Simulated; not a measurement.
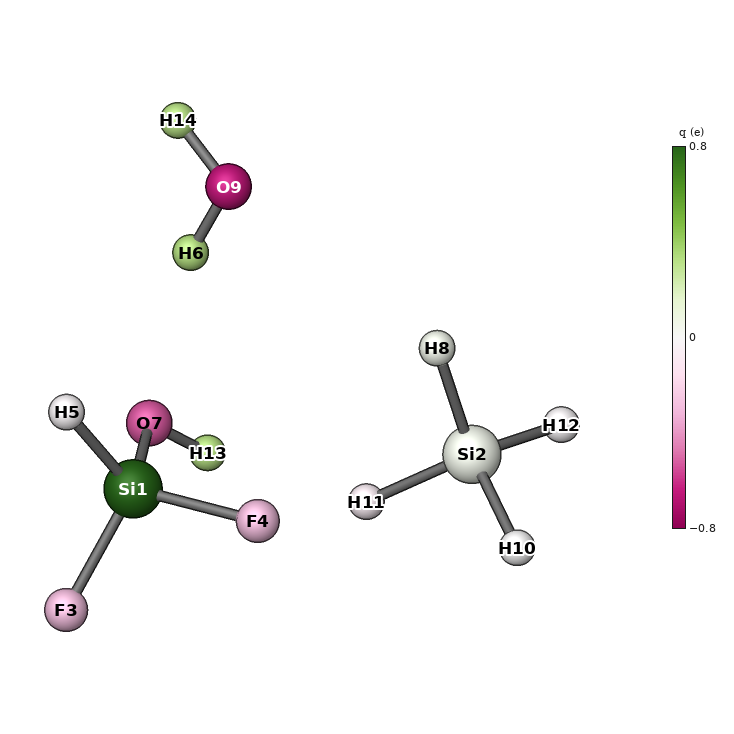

Atoms are coloured by their Mulliken charges. The computed structure is the end point of a PBE0-D4/def2-TZVP optimisation. Properties computed with RKS PBE0-D4/def2-TZVP.

> Which atom carries the highest charge (most positive or least negative)?

Si1 (0.79 e).

> And the lowest?

O9 (−0.65 e).

Give the Mulliken charges atom by atom.

```tsv
atom	value (e)
Si1	0.79
Si2	0.05
F3	−0.29
F4	−0.28
H5	−0.02
H6	0.33
O7	−0.53
H8	0.04
O9	−0.65
H10	0.00
H11	−0.07
H12	−0.01
H13	0.32
H14	0.32
```

Mulliken values depend strongly on the basis set and can even reverse the polarity of a bond.

The PBE0-D4/def2-TZVP run behind this (14 atoms in its input) took 52 s (wall time) on one NVIDIA H100 GPU, with 4 threads of AMD EPYC 7R13. The host and GPU were shared, so the time is rough. The program was a development build.
